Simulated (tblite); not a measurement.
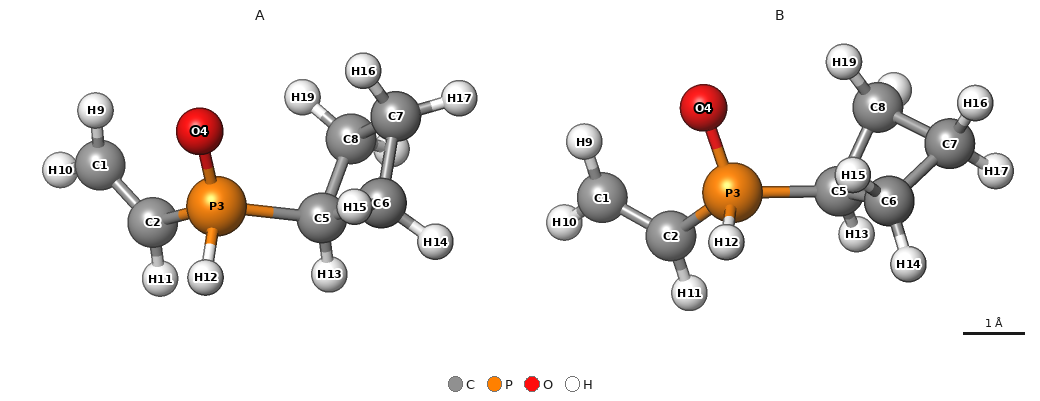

Two geometries of C$_{6}$H$_{11}$OP, drawn at one scale. One is the start of a relaxation, the other its converged end. Style: ball-and-stick. Shown at a tilt.

Level of theory: tblite 0.8.0, GFN2-xTB geometry optimisation, gas phase. 

Q: Which one is relaxed?

A: Structure A is the relaxed one. An H atom moves most after the best rigid fit: 1.60 Å. Largest moves by element: H 1.60 Å, O 0.82 Å, C 0.72 Å, P 0.34 Å. Among the contacts that change: O–P 1.505 → 1.462 Å, C–P 1.768 → 1.807 Å, C–C 1.502 → 1.535 Å, C–H 1.119 → 1.088 Å. Among the angles between lasting bonds that change: H–C–H 116.7° → 109.2°, C–C–H 107.7° → 115.0°, C–P–C 112.0° → 105.9°. Groups turn about C–C by about 45°, C–C by about 45°, C–C by about 40°. The energy falls by 61.8 kJ/mol in 165 geometry steps.

The GFN2-xTB geometry optimisation behind this (19 atoms in its input) needed 0.92 s (wall time) on one thread of Arm Neoverse V2, with a peak memory of 0.18 GiB. The host was shared, so the time is rough.
